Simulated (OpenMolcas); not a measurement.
**A workflow on GeHF3 (SMILES [F][GeH]([F])[F])**

Wanted: the energy (HF/ANO-R0), then a single-point energy (CASSCF(2,2)/ANO-R1), then the energy along one coordinate (CASPT2(2,2)/ANO-R1), then an energy scan (SC-NEVPT2(2,2)/ANO-R1), then the energy along one coordinate (MC-PDFT[tPBE](2,2)/ANO-R1) of GeHF3. 

Program for the calculation: OpenMolcas 26.06.

## Step 1: Starting point

The species is GeHF3 (5 atoms), meant as a singlet with charge 0. SMILES: `[F][GeH]([F])[F]`. The shape is that of a PBE0-D4/def2-TZVP optimisation.

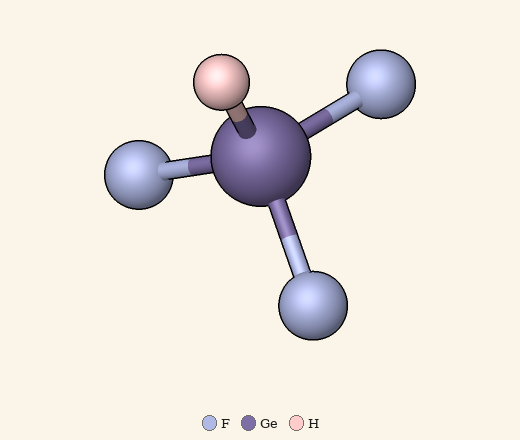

The structure, seen from a chosen angle (fluorine light blue, germanium purple, hydrogen pink).

## Step 2: The energy at HF/ANO-R0 (sfX2C) (run 1)

Contents of geom.xyz:

```xyz
5

F     -0.249800    -0.734100     1.483000
Ge     0.095600    -0.008700    -0.023300
F     -0.673100     1.515700    -0.011300
F     -0.708100    -0.944000    -1.204000
H      1.585200     0.097300    -0.285700
```

Contents of step1.input:

```
&gateway
  coord
  geom.xyz
  basis
  ANO-R0
  group
  NoSym

&seward

&scf
  prorbitals
  0

&localisation
  occupied
  freeze
  pipek-mezey

&localisation
  fileorb
  $Project.LocOrb
  virtual
  pipek-mezey
```

Launch:

```bash
$ export MOLCAS_MEM=1860
$ pymolcas step1.input > step1.log
```

Log:

```text
--- Start Module: gateway ---
[...]
--- Stop Module: gateway /rc=_RC_ALL_IS_WELL_ ---
[...]
      Basis functions           34
[...]
       Convergence after  10 Iterations
[...]
::    Total SCF energy                              -2395.8746477394
[...]
      Total spin, S                                     0.0000000000
[...]
      Total electronic charge=   60.000000
      Total            charge=   -0.000000
[...]
      Dipole Moment (debye):
      Origin of the operator (angstrom)=   -0.1692   -0.0275    0.0233
                   X= -1.4616E-01               Y= -1.0670E-02               Z=  2.6065E-02           Total=  1.4885E-01
      Quadrupole Moment (debye*angstrom):
[...]
--- Start Module: localisation ---
[...]
--- Stop Module: localisation /rc=_RC_ALL_IS_WELL_ ---
--- Start Module: localisation ---
[...]
--- Stop Module: localisation /rc=_RC_ALL_IS_WELL_ ---
[...]
```

It took 2.5 s on 1 thread of Intel Xeon 6975P-C (Granite Rapids), shared host; peak memory 0.41 GiB.

## Step 3: A single-point energy at CASSCF(2,2)/ANO-R1 (sfX2C, RICD fitting) (run 2)

geom.xyz is that of step 2.

Contents of step2.input:

```
>>> EXPORT MOLCAS_PRINT=2
&gateway
coord=geom.xyz
basis=ANO-R0
group=NoSym
&seward
&rasscf
fileorb=$CurrDir/step1.LocOrb
alter=2
1 23 30
1 31 33
spin=1
nactel=2 0 0
inactive=29
ras2=2
orblisting=Nothing
>>> COPY $Project.RunFile RUNFIL1
>>> COPY $Project.RasOrb INPORB
&gateway
coord=geom.xyz
basis=ANO-R1
group=NoSym
ricd
&seward
>>> COPY $Project.RunFile RUNFIL2
&expbas
&rasscf
fileorb=$Project.ExpOrb
spin=1
nactel=2 0 0
inactive=29
ras2=2
orblisting=Nothing
```

Launch:

```bash
$ export MOLCAS_MEM=1860
$ pymolcas step2.input > step2.log
```

Log:

```text
--- Start Module: gateway ---
[...]
--- Stop Module: gateway /rc=_RC_ALL_IS_WELL_ ---
[...]
      Basis functions           34
[...]
      Number of active orbitals                  2
[...]
      Spin quantum number                      0.0
[...]
      Active orbitals                            2
[...]
      Number of CSFs                             3
[...]
      Number of root(s) required                 1
[...]
      Convergence after 13 iterations
[...]
      printout of CI-coefficients larger than  0.05 for root  1
      energy=   -2395.897612
      conf/sym  11     Coeff  Weight
             1  20   0.98901 0.97813
             3  02  -0.14788 0.02187
      Natural orbitals and occupation numbers for root  1
      sym 1:   1.956265   0.043735
      ************************************************************************************************************************
      *                                                    Final results                                                     *
[...]
::    RASSCF root number  1 Total energy:  -2395.89761208
[...]
      Basis functions           86
[...]
--- Start Module: expbas ---
[...]
--- Stop Module: expbas /rc=_RC_ALL_IS_WELL_ ---
--- Start Module: rasscf ---
[...]
      Convergence after 21 iterations
[...]
      Natural orbitals and occupation numbers for root  1
      sym 1:   1.981141   0.018859
      ************************************************************************************************************************
      *                                                    Final results                                                     *
[...]
::    RASSCF root number  1 Total energy:  -2396.53876144
[...]
      Total electronic charge=   60.000000
      Total            charge=   -0.000000
[...]
      Dipole Moment (debye):
      Origin of the operator (angstrom)=   -0.1692   -0.0275    0.0233
                   X=  2.7639E+00               Y=  1.2581E-01               Z= -3.4110E-01           Total=  2.7877E+00
      Quadrupole Moment (debye*angstrom):
[...]
--- Stop Module: rasscf /rc=_RC_ALL_IS_WELL_ ---
[...]
```

Wall time 11 s (1 thread of Intel Xeon 6975P-C (Granite Rapids), shared host); peak memory 0.41 GiB.

## Step 4: The energy along one coordinate at CASPT2(2,2)/ANO-R1 (sfX2C, RICD fitting, ipea shift 0.25 Eh, pt2 variant SS) (run 3)

Contents of step3.inp:

```
>>> COPY $CurrDir/step2.RasOrb $Project.RasOrb
>>> ForEach K in (1, 2, 3, 4, 5, 6, 7, 8, 9)

&GATEWAY
 COORD
 $CurrDir/point$K.xyz
 BASIS
 ANO-R1
 GROUP
 NoSym
 RICD

&SEWARD

&RASSCF
 FILEORB
 $Project.RasOrb
 SPIN
 1
 NACTEL
 2 0 0
 INACTIVE
 29
 RAS2
 2
 ORBLISTING
 Nothing

&CASPT2
 IMAGINARY
 0.2
 FROZEN
 12
>>> EndDo
```

Launch:

```bash
$ export MOLCAS_MEM=1860
$ pymolcas step3.inp > step3.log
```

Log:

```text
[...]
      Basis functions           86
[...]
      Number of active orbitals                  2
[...]
      Spin quantum number                      0.0
[...]
      Active orbitals                            2
[...]
      Number of CSFs                             3
[...]
      Number of root(s) required                 1
[...]
      Convergence after 12 iterations
[...]
      printout of CI-coefficients larger than  0.05 for root  1
      energy=   -2396.517455
      conf/sym  11     Coeff  Weight
             1  20   0.99702 0.99405
             3  02  -0.07711 0.00595
      Natural orbitals and occupation numbers for root  1
      sym 1:   1.988109   0.011891
      ************************************************************************************************************************
      *                                                    Final results                                                     *
[...]
::    RASSCF root number  1 Total energy:  -2396.51745493
[...]
      E2 (Variational):          -1.0162273577
[...]
::    CASPT2 Root  1     Total energy:  -2397.53368229
[...]
      Convergence after 12 iterations
[...]
      Natural orbitals and occupation numbers for root  1
      sym 1:   1.981150   0.018850
      ************************************************************************************************************************
      *                                                    Final results                                                     *
[...]
      Convergence after 14 iterations
[...]
      Natural orbitals and occupation numbers for root  1
      sym 1:   1.574356   0.425644
      ************************************************************************************************************************
      *                                                    Final results                                                     *
[...]
      Convergence after 17 iterations
[...]
      Natural orbitals and occupation numbers for root  1
      sym 1:   1.287588   0.712412
      ************************************************************************************************************************
      *                                                    Final results                                                     *
[...]
      Convergence after 17 iterations
[...]
      Natural orbitals and occupation numbers for root  1
      sym 1:   1.100945   0.899055
      ************************************************************************************************************************
      *                                                    Final results                                                     *
[...]
::    RASSCF root number  1 Total energy:  -2396.37137432
[...]
::    CASPT2 Root  1     Total energy:  -2397.34464975
[...]
      Convergence after 25 iterations
[...]
      Natural orbitals and occupation numbers for root  1
      sym 1:   1.005806   0.994194
      ************************************************************************************************************************
      *                                                    Final results                                                     *
[...]
::    RASSCF root number  1 Total energy:  -2396.37106479
[...]
      Dipole Moment (debye):
      Origin of the operator (angstrom)=   -0.2687   -0.2365    0.4572
                   X=  2.2438E+00               Y= -6.9560E-01               Z=  1.3685E+00           Total=  2.7187E+00
      Quadrupole Moment (debye*angstrom):
[...]
      E2 (Variational):          -0.9725334844
      Total energy:           -2397.3435982720
[...]
      Reference weight:           0.85244
[...]
::    CASPT2 Root  1     Total energy:  -2397.34359827
[...]
```

Run time: 71 s. Hardware: 1 thread of Intel Xeon 6975P-C (Granite Rapids), shared host; peak memory 0.16 GiB.

The scan, from its lowest point:

| Ge2–F1 (Å) | energy (kJ/mol) |
| --- | --- |
| 1.536 | 46.9 |
| 1.707 | 0.0 |
| 1.878 | 50.5 |
| 2.134 | 179.5 |
| 2.475 | 341.9 |
| 2.902 | 470.0 |
| 3.414 | 527.2 |
| 4.097 | 543.2 |
| 5.122 | 545.9 |

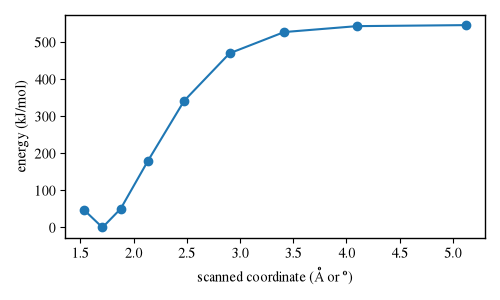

Energy along the scan.

## Step 5: An energy scan at SC-NEVPT2(2,2)/ANO-R1 (sfX2C, RICD fitting, pt2 variant SC-NEVPT2) (run 4)

Contents of step4.input:

```
* F3GeH NEVPT2
>>> COPY $CurrDir/step2.RasOrb $Project.RasOrb
>>> ForEach K in (1, 2, 3, 4, 5, 6, 7, 8, 9)

&GATEWAY
 Coord=$CurrDir/point$K.xyz
 Basis=ANO-R1
 Group=NoSym
 RICD

&SEWARD

&RASSCF
 FileOrb=$Project.RasOrb
 Spin=1
 Nactel=2 0 0
 Inactive=29
 Ras2=2
 OrbListing=Nothing

&CASPT2
 SC-NEVPT2
 Frozen=12
>>> EndDo
```

Launch:

```bash
$ export MOLCAS_MEM=1860
$ pymolcas step4.input > step4.log
```

Log:

```text
--- Start Module: gateway ---
[...]
--- Stop Module: gateway /rc=_RC_ALL_IS_WELL_ ---
[...]
      Basis functions           86
[...]
      Number of active orbitals                  2
[...]
      Spin quantum number                      0.0
[...]
      Active orbitals                            2
[...]
      Number of CSFs                             3
[...]
      Number of root(s) required                 1
[...]
      Convergence after 12 iterations
[...]
      printout of CI-coefficients larger than  0.05 for root  1
      energy=   -2396.517455
      conf/sym  11     Coeff  Weight
             1  20   0.99702 0.99405
             3  02  -0.07711 0.00595
      Natural orbitals and occupation numbers for root  1
      sym 1:   1.988109   0.011891
      ************************************************************************************************************************
      *                                                    Final results                                                     *
[...]
::    RASSCF root number  1 Total energy:  -2396.51745493
[...]
      E2 (Variational):          -1.0122502362
[...]
::    SC-NEVPT2 Root  1     Total energy:  -2397.52959025
[...]
      Convergence after 12 iterations
[...]
      Natural orbitals and occupation numbers for root  1
      sym 1:   1.981150   0.018850
      ************************************************************************************************************************
      *                                                    Final results                                                     *
[...]
      Convergence after 14 iterations
[...]
      Natural orbitals and occupation numbers for root  1
      sym 1:   1.574356   0.425644
      ************************************************************************************************************************
      *                                                    Final results                                                     *
[...]
      Convergence after 17 iterations
[...]
      Natural orbitals and occupation numbers for root  1
      sym 1:   1.287588   0.712412
      ************************************************************************************************************************
      *                                                    Final results                                                     *
[...]
      Convergence after 17 iterations
[...]
      Natural orbitals and occupation numbers for root  1
      sym 1:   1.100945   0.899055
      ************************************************************************************************************************
      *                                                    Final results                                                     *
[...]
::    RASSCF root number  1 Total energy:  -2396.37137432
[...]
::    SC-NEVPT2 Root  1     Total energy:  -2397.34060875
[...]
--- Start Module: rasscf ---
[...]
      Convergence after 25 iterations
[...]
      Natural orbitals and occupation numbers for root  1
      sym 1:   1.005806   0.994194
      ************************************************************************************************************************
      *                                                    Final results                                                     *
[...]
::    RASSCF root number  1 Total energy:  -2396.37106479
[...]
      Total electronic charge=   60.000000
      Total            charge=   -0.000000
[...]
--- Stop Module: rasscf /rc=_RC_ALL_IS_WELL_ ---
[...]
      E2 (Variational):          -0.9685880303
      Total energy:           -2397.3396528179
[...]
      Reference weight:           0.85297
[...]
::    SC-NEVPT2 Root  1     Total energy:  -2397.33965282
[...]
```

Wall time 68 s (1 thread of Intel Xeon 6975P-C (Granite Rapids), shared host); peak memory 0.16 GiB.

The scan, from its lowest point:

| Ge2–F1 (Å) | energy (kJ/mol) |
| --- | --- |
| 1.536 | 53.3 |
| 1.707 | 0.0 |
| 1.878 | 45.8 |
| 2.134 | 173.2 |
| 2.475 | 341.8 |
| 2.902 | 477.0 |
| 3.414 | 534.3 |
| 4.097 | 549.5 |
| 5.122 | 552.0 |

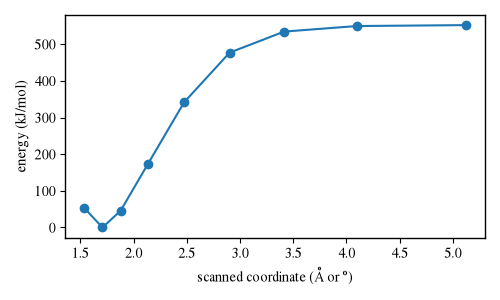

Energy along the scan.

## Step 6: An energy scan at MC-PDFT[tPBE](2,2)/ANO-R1 (sfX2C, RICD fitting) (run 5)

Contents of step5.input:

```
>>> COPY $CurrDir/step2.RasOrb $Project.RasOrb
>>> ForEach K in (1, 2, 3, 4, 5, 6, 7, 8, 9)

&gateway
 coord=$CurrDir/point$K.xyz
 basis=ANO-R1
 group=NoSym
 ricd

&seward

&rasscf
 fileorb=$Project.RasOrb
 spin=1
 nactel=2 0 0
 inactive=29
 ras2=2
 orblisting=Nothing

&mcpdft
 ksdft=T:PBE
>>> EndDo
```

Launch:

```bash
$ export MOLCAS_MEM=1860
$ pymolcas step5.input > step5.log
```

Log:

```text
--- Start Module: gateway ---
[...]
--- Stop Module: gateway /rc=_RC_ALL_IS_WELL_ ---
[...]
      Basis functions           86
[...]
      Number of active orbitals                  2
[...]
      Spin quantum number                      0.0
[...]
      Active orbitals                            2
[...]
      Number of CSFs                             3
[...]
      Number of root(s) required                 1
[...]
      Convergence after 12 iterations
[...]
      printout of CI-coefficients larger than  0.05 for root  1
      energy=   -2396.517455
      conf/sym  11     Coeff  Weight
             1  20   0.99702 0.99405
             3  02  -0.07711 0.00595
      Natural orbitals and occupation numbers for root  1
      sym 1:   1.988109   0.011891
      ************************************************************************************************************************
      *                                                    Final results                                                     *
[...]
::    RASSCF root number  1 Total energy:  -2396.51745493
[...]
::    MCPDFT root number  1 Total energy:  -2398.78784068
[...]
      Convergence after 12 iterations
[...]
      Natural orbitals and occupation numbers for root  1
      sym 1:   1.981150   0.018850
      ************************************************************************************************************************
      *                                                    Final results                                                     *
[...]
      Convergence after 14 iterations
[...]
      Natural orbitals and occupation numbers for root  1
      sym 1:   1.574356   0.425644
      ************************************************************************************************************************
      *                                                    Final results                                                     *
[...]
      Convergence after 17 iterations
[...]
      Natural orbitals and occupation numbers for root  1
      sym 1:   1.287588   0.712412
      ************************************************************************************************************************
      *                                                    Final results                                                     *
[...]
      Convergence after 17 iterations
[...]
      Natural orbitals and occupation numbers for root  1
      sym 1:   1.100945   0.899055
      ************************************************************************************************************************
      *                                                    Final results                                                     *
[...]
::    RASSCF root number  1 Total energy:  -2396.37137432
[...]
::    MCPDFT root number  1 Total energy:  -2398.60342005
[...]
      Convergence after 25 iterations
[...]
      Natural orbitals and occupation numbers for root  1
      sym 1:   1.005806   0.994194
      ************************************************************************************************************************
      *                                                    Final results                                                     *
[...]
::    RASSCF root number  1 Total energy:  -2396.37106479
[...]
      Total electronic charge=   60.000000
      Total            charge=   -0.000000
[...]
      Dipole Moment (debye):
      Origin of the operator (angstrom)=   -0.2687   -0.2365    0.4572
                   X=  2.2438E+00               Y= -6.9560E-01               Z=  1.3685E+00           Total=  2.7187E+00
      Quadrupole Moment (debye*angstrom):
[...]
::    MCPDFT root number  1 Total energy:  -2398.60227751
[...]
```

Run time: 68 s. Hardware: 1 thread of Intel Xeon 6975P-C (Granite Rapids), shared host; peak memory 0.16 GiB.

The scan, from its lowest point:

| Ge2–F1 (Å) | energy (kJ/mol) |
| --- | --- |
| 1.536 | 64.4 |
| 1.707 | 0.0 |
| 1.878 | 33.0 |
| 2.134 | 140.5 |
| 2.475 | 293.3 |
| 2.902 | 444.8 |
| 3.414 | 525.6 |
| 4.097 | 548.5 |
| 5.122 | 551.5 |

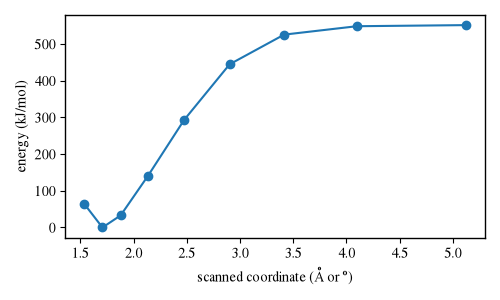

Energy along the scan.

## Step 7: What came out

| quantity | value |
| --- | --- |
| run 1, HF/ANO-R0: total energy | -2395.87465 Eh |
| run 1, HF/ANO-R0: dipole moment | 0.15 D |
| run 1, HF/ANO-R0: HOMO energy | -12.69 eV |
| run 1, HF/ANO-R0: LUMO energy | 4.17 eV |
| run 1, HF/ANO-R0: HOMO–LUMO gap | 16.86 eV |
| run 2, CASSCF(2,2)/ANO-R1: total energy | -2396.53876 Eh |
| run 2, CASSCF(2,2)/ANO-R1: dipole moment (CASSCF density) | 2.79 D |
| run 3, CASPT2(2,2)/ANO-R1: lowest energy of the scan | -2397.55154 Eh |
| run 4, SC-NEVPT2(2,2)/ANO-R1: lowest energy of the scan | -2397.54989 Eh |
| run 5, MC-PDFT[tPBE](2,2)/ANO-R1: lowest energy of the scan | -2398.81235 Eh |

What this shows: Mulliken charges (run 1, HF/ANO-R0) run from -0.32 on F1 to +1.13 on Ge2.
